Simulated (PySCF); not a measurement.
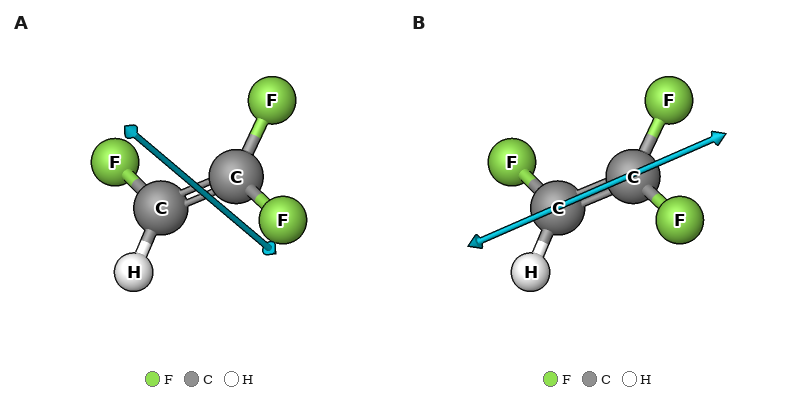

The double arrows show the directions of two transition dipoles from the ground state (lengths mean nothing). Computed geometry: PBE0-D3(BJ)/def2-SVP optimisation. No frequency run is at hand to confirm it as a minimum. Method: TDDFT CAM-B3LYP/def2-SVPD, vertical, gas phase, core orbitals frozen in the response (PySCF 2.14.0).

> One belongs to singlet state 1 and one to singlet state 3. Which is which?

A: state 1, 6.69 eV (185 nm), oscillator strength 0.017, mainly HOMO → LUMO (weight 0.79); polarised normal to the molecular plane.
B: state 3, 7.84 eV (158 nm), oscillator strength 0.35, mainly HOMO → LUMO+1 (weight 0.96).

Timing: the TDDFT CAM-B3LYP/def2-SVPD run behind this (6 atoms in its input) took 22 s of wall time on one thread (processor not recorded).
